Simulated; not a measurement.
# Te2W monolayer (2H) under biaxial strain in the plane of the sheet

Aim: how do the optical modes of Te2W monolayer (2H) shift and split under this strain?

Program: an electronic-structure code. Level of theory: DFT PBEsol, scalar-relativistic, plane waves, PAW; PAW set soft_1. Results are calculated unless marked as measured.

## Step 1: The starting structure

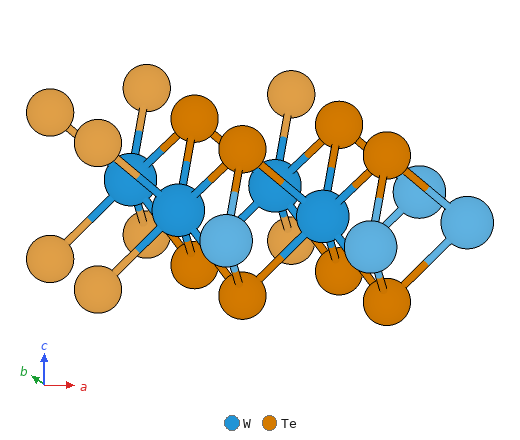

The starting structure, seen slightly off an axis (tungsten blue, tellurium orange). 2×2×1 cells are drawn. Some periodic images of atoms are drawn too.

The cell holds 3 atoms: 1 W and 2 Te. Its edges and angles: a = 3.530 Å, b = 3.530 Å, c = 31.000 Å, α = 90.0°, β = 90.0°, γ = 120.0°. Vacuum lies along c. The height across the vacuum is the one that the program set for its solve, not the one typed.

Structure file:

```cif
data_structure
_symmetry_space_group_name_H-M 'P 1'
_symmetry_Int_Tables_number 1
_cell_length_a 3.5300
_cell_length_b 3.5300
_cell_length_c 31.0000
_cell_angle_alpha 90.000
_cell_angle_beta 90.000
_cell_angle_gamma 120.000
_cell_volume 334.54
loop_
_atom_site_label
_atom_site_type_symbol
_atom_site_fract_x
_atom_site_fract_y
_atom_site_fract_z
_atom_site_occupancy
W1 W 0.33333 0.66667 0.32258 1
Te2 Te 0.66667 0.33333 0.38065 1
Te3 Te 0.66667 0.33333 0.26452 1
```

## Step 2: Relaxation

Harmonic phonons are second derivatives at a point where the forces vanish, and they are wanted at zero stress, so atoms and cell are relaxed first. The program lengthens the typed cell of 20.0 Å along the normal to 31.0 Å, as its cut-off of the electrostatics needs, and moves no atom.

input.yaml reads:

```yaml
crystal:
  lattice:
    - [3.53, 0.0, 0.0]
    - [-1.765, 3.05707, 0.0]
    - [0.0, 0.0, 20.0]
  atoms:
    - { symbol: W, position: [0.333333, 0.666667, 0.5] }
    - { symbol: Te, position: [0.666667, 0.333333, 0.59] }
    - { symbol: Te, position: [0.666667, 0.333333, 0.41] }
  periodic: [true, true, false]
kpoints:
  mp_grid: { grid: [9, 9, 1] }
hamiltonian:
  xc: pbesol
  pseudopotentials: { kind: paw, paw: { folder: soft_1 }, xc_functional: pbe }
scf:
  occupations: { method: gaussian, width: 0.02 }
output:
  forces: true
  stress: true
  eigenvalues: true
  write_density: true
  write_potential: true
  elf: true
  volumetric_format: npy
relax:
  adjacent_minimum: "off"
  f_tol: 0.005
  max_steps: 80
  cell: { stress_2d_tol: 0.02 }
```

Launch:

```sh
> dft run input.yaml --threads 4 --pin off --max-ram 16384MiB --backend cpu --events-out ev --progress --plain --runs-dir out
```

Numbers of over 12 decimals in the logs are rounded to 6 here.

What it wrote:

```text
Warning: crystal.periodic: the lattice vector that does not repeat stood 0.000° off the slab's normal, 20.000 Å along it as the deck builds it. The run solves the slab on a vector along the normal, 31.000 Å long, with every atom where it was (on the deck's vector they left 16.40 Å outside them, and the widest stretch free of ions among them is 1.80 Å). A fractional position that the run reports is one of the run's ce [...]
Warning: the atoms were moved onto the symmetric positions of the space group found under crystal.symmetry.tolerance 1.0e-5 (fractional; no operation is sought that the atoms, as they stand in a round, miss by more than twice it, and no atom is moved by as much as it), and the run uses the moved positions. Before a round's move an operation carried an atom to 4.71e-6 Å from where it should land, the largest such dist [...]
crystal.periodic: the lattice vector that does not repeat stood 0.000° off the slab's normal, 20.000 Å along it as the deck builds it. The run solves the slab on a vector along the normal, 31.000 Å long, with every atom where it was (on the deck's vector they left 16.40 Å outside them, and the widest stretch free of ions among them is 1.80 Å). A fractional position that the run reports is one of the run's cell, which [...]
Engine: dft, aarch64-unknown-linux-gnu
Pseudopotentials: kind: paw
Pseudopotential: W, paw, valence charge 14, recommended cutoff 420 eV (normal), soft_1/W.paw
Pseudopotential: Te, paw, valence charge 16, recommended cutoff 420 eV (normal), soft_1/Te.paw
Functional definition: PBEsol
  exchange = pbesol_x
  correlation = pbesol_c
Crystal: 3 atoms, lattice volume = 334.535 Å³
Basis set: ecut = 420 eV, 6481 PW (Γ), exchange–correlation on 48×48×432 points (8 copies of the dense FFT grid, shifted against one another)
Bands: 28, of which v1, the nominal top of the filled ones, is band 23 counted from 1 (22 counted from 0)
Symmetry: 12 space group operations
Space group: P-6m2 (ITA 187), of the structure as read, at distance tolerance 6.9e-5 Å
k-points: 12 of 81 (time reversal used)
Non-local potential: W, projectors of the file, l = 0: 3, l = 1: 2, l = 2: 2, l = 3: 1
Non-local potential: Te, projectors of the file, l = 0: 2, l = 1: 2, l = 2: 2, l = 3: 1
PAW form: soft (Blöchl's): semilocal exchange-correlation on the pseudo side does not see the compensation charge
PAW frozen core: W, regenerated for the run's functional, and the local potential with it (the file was generated under x = pbe(κ = 0.804, μ = 0.219515), c = pbe(β = 0.066725))
PAW frozen core: Te, regenerated for the run's functional, and the local potential with it (the file was generated under x = pbe(κ = 0.804, μ = 0.219515), c = pbe(β = 0.066725))
PAW one-centre angular grid: W, 590 points (default); XC on 64 Gauss nodes
PAW one-centre angular grid: Te, 590 points (default); XC on 64 Gauss nodes
Initial density: superposition of atomic densities (neutral atoms: chi_scale 0, normalization atom)
Initial wavefunctions: pseudopotential atomic-orbital guess
Functional: x = pbesol(κ = 0.804, μ = 0.123457), c = pbesol(β = 0.046)
SCF iter   1: F=—  HF=-24061.426523 eV  |F-HF|=—  |Δ(HF+E_count)|=         —  Δρ=1.42e-2  dr2=2.49e0  ethr=3.10e-3  ⟨swp⟩=20.0  Hψ=2884  notcnv=0
preconditioner: auto → Resta (q_TF=auto, 1.960 Å⁻¹)  ε∞=2.2  [insulator: Δε(μ)=0.866 eV  Ē_g=7.710 eV  σ=0.020 eV  W_gap=1.00  n_scr=18 (ndim 8)  ℏωp=8.6 eV  f_vac=0.744  D(μ)=0.00/eV (n_scr^D=0)  ε∞_Penn≈2.2  vacuum switching on, ρ_ref=4.3e-3 e/Å³]
SCF iter   2: F=—  HF=-24061.217646 eV  |F-HF|=—  |Δ(HF+E_count)|=   2.09e-1  Δρ=1.38e-2  dr2=1.77e0  ethr=3.10e-3  ⟨swp⟩=4.6  Hψ=769  notcnv=0  defer=12
SCF iter   3: F=—  HF=-24060.990137 eV  |F-HF|=—  |Δ(HF+E_count)|=   2.28e-1  Δρ=5.27e-3  dr2=1.72e-1  ethr=3.10e-3  ⟨swp⟩=3.5  Hψ=528  notcnv=0  defer=12
SCF iter   4: F=—  HF=-24060.963251 eV  |F-HF|=—  |Δ(HF+E_count)|=   2.69e-2  Δρ=1.60e-3  dr2=8.30e-3  ethr=3.75e-4  ⟨swp⟩=3.2  Hψ=686  notcnv=0  defer=12
SCF iter   5: F=—  HF=-24060.963010 eV  |F-HF|=—  |Δ(HF+E_count)|=   2.41e-4  Δρ=5.18e-4  dr2=5.61e-4  ethr=1.80e-5  ⟨swp⟩=3.0  Hψ=676  notcnv=0  defer=12
SCF iter   6: F=—  HF=-24060.963134 eV  |F-HF|=—  |Δ(HF+E_count)|=   1.24e-4  Δρ=1.13e-4  dr2=8.81e-5  ethr=1.22e-6  ⟨swp⟩=3.5  Hψ=645  notcnv=0  defer=12
SCF iter   7: F=—  HF=-24060.963221 eV  |F-HF|=—  |Δ(HF+E_count)|=   8.72e-5  Δρ=2.02e-5  dr2=2.63e-6  ethr=1.92e-7  ⟨swp⟩=3.8  Hψ=734  notcnv=0  defer=12
SCF iter   8: F=—  HF=-24060.963225 eV  |F-HF|=—  |Δ(HF+E_count)|=   3.57e-6  Δρ=5.19e-6  dr2=1.54e-7  ethr=5.72e-9  ⟨swp⟩=3.3  Hψ=629  notcnv=0  defer=12
SCF iter   9: F=-24060.963225 eV  HF=-24060.963225 eV  |F-HF|=7.23e-9  |Δ(HF+E_count)|=   1.52e-7  Δρ=1.33e-6  dr2=1.18e-8  ethr=2.17e-10  ⟨swp⟩=28.2  Hψ=3567  notcnv=0
SCF 1 converged in 9 iterations: F = -24060.963225 eV  dr2 = 1.18e-8
  greatest PAW one-centre occupation: 0.999 electrons in one spin orbital (limit 2), on the W atom at site 0 (counted from 0), in its partial waves of l = 0
relax step   1: F+E_penalty+E_count = -24060.96322501 eV  Δ(F+E_penalty+E_count) = +0.000e0 eV  max|allowed force component| = 4.811e-2 eV/Å  Δτ_max = 0.0000 Å  P = -1.176 N/m  Ω = 334.535 Å³  fix = [c, alpha, beta]  reactions: c -0.000 N/m  (9 SCF iters, dr2 threshold 1.00e-7 eV, accepted)
Crystal: 3 atoms, lattice volume = 325.949 Å³
Basis set: ecut = 420 eV, 6361 PW (Γ), exchange–correlation on 48×48×432 points (8 copies of the dense FFT grid, shifted against one another)
Initial density: handed on by an earlier stage of this run
Initial wavefunctions: those handed on with the density
iter 1 solved again at ethr=2.47e-5 eV; its pass at ethr=3.10e-3 eV (dr2=1.14e-2 eV) is discarded
SCF iter   1: F=—  HF=-24060.971589 eV  |F-HF|=—  |Δ(HF+E_count)|=         —  Δρ=7.97e-4  dr2=1.24e-2  ethr=2.47e-5  ⟨swp⟩=3.7  Hψ=2745  notcnv=0
preconditioner: auto → Resta (q_TF=auto, 1.969 Å⁻¹)  ε∞=2.3  [insulator: Δε(μ)=1.227 eV  Ē_g=7.705 eV  σ=0.020 eV  W_gap=1.00  n_scr=18 (ndim 8)  ℏωp=8.7 eV  f_vac=0.749  D(μ)=0.00/eV (n_scr^D=0)  ε∞_Penn≈2.3  vacuum switching on, ρ_ref=4.3e-3 e/Å³]
SCF iter   2: F=—  HF=-24060.971797 eV  |F-HF|=—  |Δ(HF+E_count)|=   2.08e-4  Δρ=1.09e-3  dr2=1.47e-2  ethr=2.47e-5  ⟨swp⟩=4.1  Hψ=669  notcnv=0
SCF iter   3: F=—  HF=-24060.970015 eV  |F-HF|=—  |Δ(HF+E_count)|=   1.78e-3  Δρ=2.54e-4  dr2=1.87e-4  ethr=2.47e-5  ⟨swp⟩=3.0  Hψ=535  notcnv=0
SCF iter   4: F=—  HF=-24060.970003 eV  |F-HF|=—  |Δ(HF+E_count)|=   1.18e-5  Δρ=7.91e-5  dr2=5.77e-5  ethr=4.07e-7  ⟨swp⟩=3.8  Hψ=750  notcnv=0
[...]
SCF 2 converged in 7 iterations: F = -24060.970001 eV  dr2 = 4.85e-8
relax step   2: F+E_penalty+E_count = -24060.97000069 eV  Δ(F+E_penalty+E_count) = -6.776e-3 eV  max|allowed force component| = 7.776e-2 eV/Å  Δτ_max = 0.0101 Å  P = +0.527 N/m  Ω = 325.949 Å³  energy of the carried Pulay correction = +5.588e-4 eV  fix = [c, alpha, beta]  reactions: c +0.000 N/m  (7 SCF iters, dr2 threshold 3.00e-7 eV, accepted)
Crystal: 3 atoms, lattice volume = 327.734 Å³
Basis set: ecut = 420 eV, 6373 PW (Γ), exchange–correlation on 48×48×432 points (8 copies of the dense FFT grid, shifted against one another)
iter 1 solved again at ethr=3.62e-6 eV; its pass at ethr=3.10e-3 eV (dr2=1.67e-3 eV) is discarded
SCF iter   1: F=—  HF=-24060.970915 eV  |F-HF|=—  |Δ(HF+E_count)|=         —  Δρ=3.83e-4  dr2=1.79e-3  ethr=3.62e-6  ⟨swp⟩=3.0  Hψ=2458  notcnv=0
preconditioner: auto → Resta (q_TF=auto, 1.967 Å⁻¹)  ε∞=2.3  [insulator: Δε(μ)=1.223 eV  Ē_g=7.663 eV  σ=0.020 eV  W_gap=1.00  n_scr=18 (ndim 8)  ℏωp=8.7 eV  f_vac=0.749  D(μ)=0.00/eV (n_scr^D=0)  ε∞_Penn≈2.3  vacuum switching on, ρ_ref=4.3e-3 e/Å³]
SCF iter   2: F=—  HF=-24060.971002 eV  |F-HF|=—  |Δ(HF+E_count)|=   8.75e-5  Δρ=4.25e-4  dr2=2.54e-3  ethr=3.62e-6  ⟨swp⟩=3.1  Hψ=603  notcnv=0
SCF iter   3: F=—  HF=-24060.970694 eV  |F-HF|=—  |Δ(HF+E_count)|=   3.08e-4  Δρ=8.58e-5  dr2=2.95e-5  ethr=3.62e-6  ⟨swp⟩=2.9  Hψ=510  notcnv=0
SCF iter   4: F=—  HF=-24060.970764 eV  |F-HF|=—  |Δ(HF+E_count)|=   7.00e-5  Δρ=3.90e-5  dr2=1.75e-5  ethr=6.41e-8  ⟨swp⟩=3.8  Hψ=758  notcnv=0
iter 5 did not close the SCF: its close was put off until two iterations running show no level that it waits for move by more than its bar (scf_convergence_deferred on its scf_iter line)
SCF iter   5: F=-24060.970762 eV  HF=-24060.970762 eV  |F-HF|=3.81e-8  |Δ(HF+E_count)|=   2.25e-6  Δρ=5.30e-6  dr2=9.17e-8  ethr=6.52e-10  ⟨swp⟩=19.6  Hψ=4066  notcnv=0
SCF iter   6: F=-24060.970762 eV  HF=-24060.970762 eV  |F-HF|=1.93e-9  |Δ(HF+E_count)|=   2.64e-9  Δρ=7.21e-7  dr2=4.02e-9  ethr=1.99e-10  ⟨swp⟩=10.9  Hψ=2599  notcnv=0
SCF 3 converged in 6 iterations: F = -24060.970762 eV  dr2 = 4.02e-9
relax step   3: F+E_penalty+E_count = -24060.97076159 eV  Δ(F+E_penalty+E_count) = -7.609e-4 eV  max|allowed force component| = 5.964e-2 eV/Å  Δτ_max = 0.0052 Å  P = -0.085 N/m  Ω = 327.734 Å³  energy of the carried Pulay correction = +4.406e-4 eV  fix = [c, alpha, beta]  reactions: c -0.000 N/m  (6 SCF iters, dr2 threshold 3.00e-7 eV, accepted)
[...]
relax step   4: F+E_penalty+E_count = -24060.97097025 eV  Δ(F+E_penalty+E_count) = -2.087e-4 eV  max|allowed force component| = 6.827e-3 eV/Å  Δτ_max = 0.0055 Å  P = -0.021 N/m  Ω = 328.203 Å³  energy of the carried Pulay correction = +4.098e-4 eV  fix = [c, alpha, beta]  reactions: c -0.000 N/m  (6 SCF iters, dr2 threshold 2.22e-7 eV, accepted)
[...]
relax step   5: F+E_penalty+E_count = -24060.97099390 eV  Δ(F+E_penalty+E_count) = -2.365e-5 eV  max|allowed force component| = 1.060e-4 eV/Å  Δτ_max = 0.0009 Å  P = -0.002 N/m  Ω = 328.006 Å³  energy of the carried Pulay correction = +4.227e-4 eV  fix = [c, alpha, beta]  reactions: c -0.000 N/m  (5 SCF iters, dr2 threshold 2.91e-9 eV, accepted)
Initial wavefunctions: pseudopotential atomic-orbital guess (no wavefunctions were taken with the density)
iter 1 solved again at ethr=7.11e-8 eV; its pass at ethr=3.10e-3 eV (dr2=3.27e-5 eV) is discarded
SCF iter   1: F=—  HF=-24060.970501 eV  |F-HF|=—  |Δ(HF+E_count)|=         —  Δρ=1.39e-5  dr2=1.33e-7  ethr=7.11e-8  ⟨swp⟩=6.8  Hψ=4393  notcnv=0
SCF iter   2: F=—  HF=-24060.970579 eV  |F-HF|=—  |Δ(HF+E_count)|=   7.85e-5  Δρ=6.59e-6  dr2=2.26e-8  ethr=2.90e-10  ⟨swp⟩=4.1  Hψ=902  notcnv=0
SCF iter   3: F=—  HF=-24060.970579 eV  |F-HF|=—  |Δ(HF+E_count)|=   2.13e-8  Δρ=1.34e-6  dr2=2.61e-9  ethr=4.92e-11  ⟨swp⟩=4.0  Hψ=723  notcnv=0
SCF iter   4: F=—  HF=-24060.970579 eV  |F-HF|=—  |Δ(HF+E_count)|=   1.55e-9  Δρ=6.78e-7  dr2=4.63e-9  ethr=5.66e-12  ⟨swp⟩=3.2  Hψ=785  notcnv=0
SCF iter   5: F=—  HF=-24060.970579 eV  |F-HF|=—  |Δ(HF+E_count)|=  5.75e-10  Δρ=1.89e-7  dr2=6.19e-11  ethr=5.66e-12  ⟨swp⟩=2.9  Hψ=473  notcnv=0
SCF iter   6: F=—  HF=-24060.970579 eV  |F-HF|=—  |Δ(HF+E_count)|=  7.28e-11  Δρ=4.67e-8  dr2=6.23e-12  ethr=1.00e-12  ⟨swp⟩=2.2  Hψ=459  notcnv=0
SCF iter   7: F=-24060.970579 eV  HF=-24060.970579 eV  |F-HF|=5.46e-11  |Δ(HF+E_count)|=  4.37e-11  Δρ=7.52e-9  dr2=8.24e-13  ethr=1.00e-12  ⟨swp⟩=12.6  Hψ=2354  notcnv=0
SCF 6 converged in 7 iterations: F = -24060.970579 eV  dr2 = 8.24e-13
relax step   6: F+E_penalty+E_count = -24060.97057916 eV  Δ(F+E_penalty+E_count) = +4.147e-4 eV  max|allowed force component| = 2.652e-4 eV/Å  Δτ_max = 0.0000 Å  P = -0.003 N/m  Ω = 328.006 Å³  fix = [c, alpha, beta]  reactions: c -0.000 N/m  stress off target by 3.30e-3 N/m on what of the cell is left free  SCF on the basis re-selected at this cell (its energy is not comparable with the rows above)  (7 SCF iters)
basis re-selected at this cell: Δ(F+E_penalty+E_count) = +4.147e-4 eV, ΔP = -0.001 N/m vs the last step (what re-selecting the basis moved, of the pressure what is left beyond the Pulay correction that the steps carried, after the strain that the cell walked since its last selection, with what the two solves' SCF thresholds leave and, on support functions, any second-order correction that the steps lacked; it is no m [...]
SCF converged after 7 iterations
Free energy (F): -24060.970579 eV
Harris-Foulkes:  -24060.970579 eV  (|F-HF|=5.46e-11)
Internal energy: -24060.970579 eV  (E = F + TS)
E sigma→0 (E₀):  -24060.970579 eV
Fermi energy:    -4.143460 eV
--- Per-component energies (eV) ---
  E_band       = -1407.323028
  E_kinetic    = 769.809027
  E_local      = -110671.200735  (includes V_loc(G=0)·N_el)
  E_nonlocal   = 115.837681
  E_hartree    = 54886.987936
  E_xc         = -509.256164
  E_vxc        = -435.447981  (∫ρ·V_xc dr)
  E_paw        = -17640.504744  (= ΣΔE_a)
  E_vpaw       = -960.297003  (= ΣTr[D̂ρ^β])
  E_aug_tail   = 0.000315  (compensation charges beyond the density's cutoff)
  E_ewald      = 48986.384623
  E_core_change = 0.971480  (= ΣΔE_core)
  E_smearing   = -0.000000  (= −TS)
  E_closure    = -0.000000  (closes the sum)
  Σ components = -24060.970579   (vs F -24060.970579, Δ=0.00e0)
--- Forces (eV/Å), atoms counted from 1 ---
  atom   1  W      0.00000000    -0.00000000     0.00000000
  atom   2  Te    -0.00000000     0.00000000     0.00026518
  atom   3  Te     0.00000000     0.00000000    -0.00026518
  max |Σ_I F_I| component: 8.10e-17 eV/Å
--- 2D stress c σ (N/m, compression-positive) ---
       -0.003303      -0.000000       0.000000
        0.000000      -0.003303      -0.000000
        0.000000      -0.000000      -0.000000
  P = ½ c Tr σ = -0.0033 N/m
--- Band table (eV; the first three rows and the last of 12) ---
  k-point 0: bands = [... 19 lower, -6.5366, -5.5875, -5.5875, -5.3711, -1.4823 (-1.4823°), -1.4823 (-1.4823°), -1.1917, -1.1917, ... 1 higher]
  k-point 1: bands = [... 19 lower, -6.3801, -5.8469, -5.6209, -5.3821, -2.1391, -2.0551, -1.5554 (-1.5554°), -1.2832, ... 1 higher]
  k-point 2: bands = [... 19 lower, -6.3905, -6.0460, -5.9665, -5.6048, -3.0571, -2.3166, -2.2327, -0.9371, ... 1 higher]
  k-point 11: bands = [... 19 lower, -8.0510, -7.9533, -6.6767, -4.7463, -3.5406, -2.7037, -1.7433, -0.5103, ... 1 higher]
  ° read free of the cell's end (the report's vacuum.weakly_bound_levels)
--- Relaxed structure (5 steps of the walk, 5 accepted, 1 SCFs on fresh bases) ---
  F+E_penalty+E_count = -24060.97057916 eV   max|allowed force component| = 2.652e-4 eV/Å   (the final SCF, on the basis selected at the relaxed cell)
  cell:  # Å, volume = 328.0060 Å³
    - [3.495382, 0, 0]
    - [-1.747691, 3.027090, 0]
    - [0, 0, 31.0]
  atoms:
    - { symbol: W, position: [0.333333, 0.666667, 0.322581] }
    - { symbol: Te, position: [0.666667, 0.333333, 0.380992] }
    - { symbol: Te, position: [0.666667, 0.333333, 0.264169] }
```

Wall time 23 s (4 threads of Arm Neoverse V2, shared host); peak memory 0.63 GiB.

Relaxation path:

| step | energy less that of the first step (eV) | largest force component (eV/Å) | volume (Å³) |
| --- | --- | --- | --- |
| 1 | 0.0000 | 0.0481 | 334.54 |
| 2 | -0.0068 | 0.0778 | 325.95 |
| 3 | -0.0075 | 0.0596 | 327.73 |
| 4 | -0.0077 | 0.0068 | 328.20 |
| 5 | -0.0078 | 0.0001 | 328.01 |
| 6* | -0.0074 | 0.0003 | 328.01 |

Relaxation steps marked * repeat the geometry before them on a plane-wave basis chosen anew for their cell, so energy and pressure can jump there.

The run keeps the 12 symmetry operations that it works with, so distortions that break them were not tested.

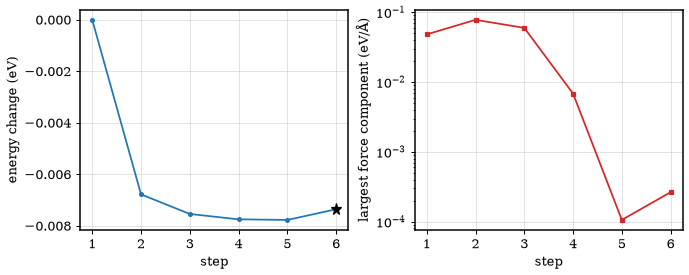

Energy and largest force along the relaxation. Stars mark steps on a basis chosen anew.

```csv
cell as run,before,after,change
a (Å),3.530,3.495,-1.0 %
b (Å),3.530,3.495,-1.0 %
```

The atoms that moved most (Å, along periodic axes as changes of fractional coordinates times the final cell, across vacuum about the mean position):

```
atom     dx     dy      dz  length
 Te3  0.000  0.000  -0.011   0.011
 Te2  0.000  0.000   0.011   0.011
```

The relaxed structure:

```cif
data_structure
_symmetry_space_group_name_H-M 'P 1'
_symmetry_Int_Tables_number 1
_cell_length_a 3.4954
_cell_length_b 3.4954
_cell_length_c 31.0000
_cell_angle_alpha 90.000
_cell_angle_beta 90.000
_cell_angle_gamma 120.000
_cell_volume 328.01
loop_
_atom_site_label
_atom_site_type_symbol
_atom_site_fract_x
_atom_site_fract_y
_atom_site_fract_z
_atom_site_occupancy
W1 W 0.33333 0.66667 0.32258 1
Te2 Te 0.66667 0.33333 0.38099 1
Te3 Te 0.66667 0.33333 0.26417 1
```

This step gave:

```yaml
gap_on_the_k_mesh: 1.206 eV
area_per_atom: 3.527 Å²
```

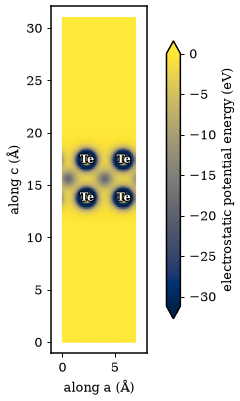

Electrostatic potential energy in the ac plane at fractional y = 0.333, with atoms of Te within 0.2 Å of it. With pseudopotentials it is smooth inside the atoms' cores, unlike the true potential.

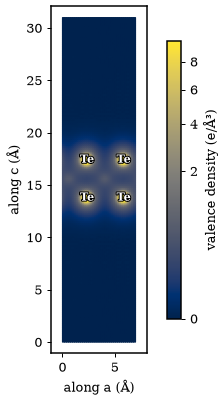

Valence density in the ac plane at fractional y = 0.333, with atoms of Te within 0.2 Å of it. It is the smooth field of the valence electrons, not physical close to the nuclei. The colour scale is stretched toward low values.

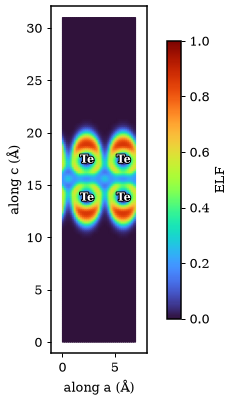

ELF in the ac plane at fractional y = 0.333, with atoms of Te within 0.2 Å of it. It is the smooth field of the valence electrons, not physical close to the nuclei.

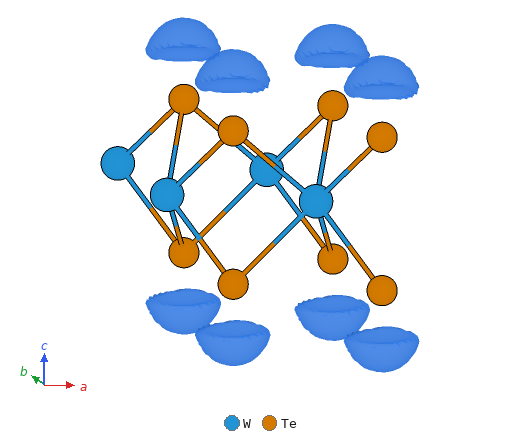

Surface of ELF = 0.78. 2×2×1 cells are drawn.

The relaxation ends with a largest force component of 2.6e-4 eV/Å.

(Continued in part 2 of 3.)

[Logs are printed without paths, hosts, clocks, repeated set-up lines and the standing remarks that a program may print on its own settings, such as how far it seeks lower states.]

[Hosts, paths, dates, database ids (printed as entryN), source tags and the programs' standing remarks are cut or masked in the printed files.]
